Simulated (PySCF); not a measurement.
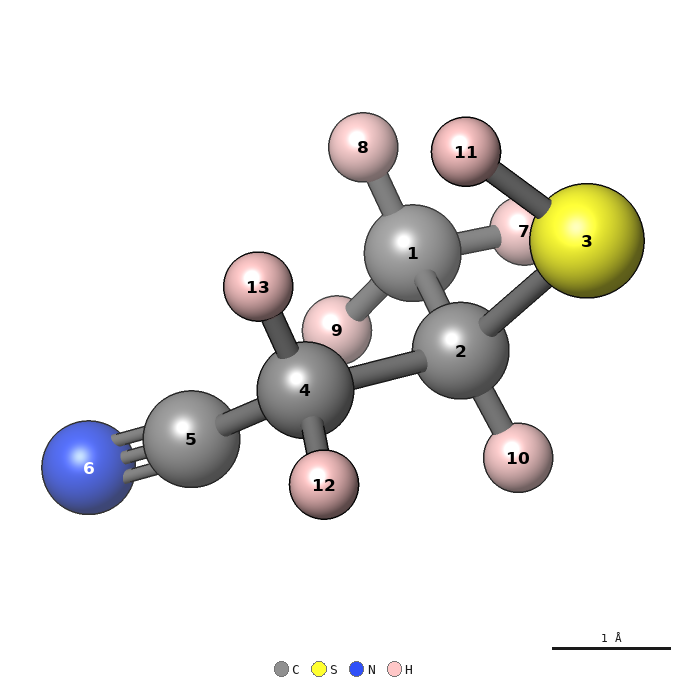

Orthographic view. Distant atoms are faded towards the background colour. Geometry: a frame of a GFN2-xTB molecular-dynamics simulation, not a minimum.

Give the geometry as a Z-matrix, atoms in numerical order, with these reference atoms: 2 to 1; 3 to 2, 1; 4 to 2, 1, 3; 5 to 4, 2, 1; 6 to 5, 2, 1; 7 to 1, 2, 4; 8 to 1, 7, 2; 9 to 1, 8, 7; 10 to 2, 1, 8; 11 to 3, 2, 10; 12 to 4, 5, 9; 13 to 4, 12, 5.

```
C  
C    1   1.526
S    2   1.861   1   113.1
C    2   1.583   1   107.2   3   115.6
C    4   1.433   2   106.5   1    45.3
N    5   1.141   2   146.6   1    33.5
H    1   1.101   2   103.9   4  -179.4
H    1   1.018   7   107.7   2   122.4
H    1   1.170   8   113.7   7  -117.6
H    2   1.061   1   114.8   8  -176.6
H    3   1.361   2    93.6  10  -158.4
H    4   1.121   5   110.4   9  -139.2
H    4   1.100  12   107.8   5   117.4
```

The PBE0/pcSseg-1 NMR shielding run behind this (13 atoms in its input) needed 36 s on one thread (processor not recorded).
